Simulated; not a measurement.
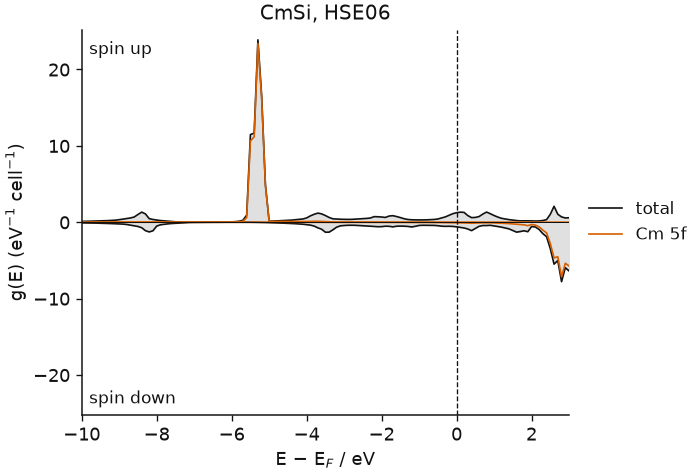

Density of states. Energies are counted from the Fermi level. The partial curves are projected on Löwdin-orthogonalised atomic shells. Spin-down states are drawn negative.

System: CmSi, space group Pm-3m, 2 atoms in the cell, CsCl type.

Space group Pm-3m (No. 221). a = 3.597 Å, b = 3.597 Å, c = 3.597 Å, α = 90.00°, β = 90.00°, γ = 90.00°
| atom | site | symmetry | x | y | z |
| --- | --- | --- | --- | --- | --- |
| Cm | 1a | m-3m | 0.0000 | 0.0000 | 0.0000 |
| Si | 1b | m-3m | 0.5000 | 0.5000 | 0.5000 |

Computed with an electronic-structure code: DFT HSE06, scalar-relativistic, plane waves, PAW, spin-polarised, 6×6×6 k mesh, 420 eV cutoff, Gaussian smearing of 0.05 eV.

Metal or insulator, and how many states lie at the Fermi level?

It is a metal. The density of states at the Fermi level is about 1.8 per eV and cell (mean within 0.25 eV), or 0.9 per atom.

What carries the states at the Fermi level?

By projected weight, the states within 0.3 eV of the Fermi level are Cm 6d (45 %) and Si 3p (40 %).

How spin-polarised are the states at the Fermi level?

At the Fermi level spin up gives about 1.2 and spin down about 0.62 states per eV, a polarisation (up − down)/(up + down) of about 0.3.

What do the unequal spin channels mean for the moment?

The two spin channels differ: the cell has a net moment of 7.2 μB, with spin up in the majority.

The run may have settled in a state above the lowest, so this need not be the ground state. The structure was built from a prototype or by substitution, so it need not be a known phase. Spin-orbit coupling is left out, which matters for Cm.

Time and hardware: the HSE06 single point behind this (2 atoms in its input) needed 27 s of wall time on 4 threads of AMD EPYC 9R14 (Zen 4), with a peak memory of 1.8 GiB. Command: `dft run input.yaml --threads 4 --pin off --max-ram 6144MiB --backend cpu --events-out ev --progress --plain --runs-dir out`. The host was shared with other jobs. The program was a development build.
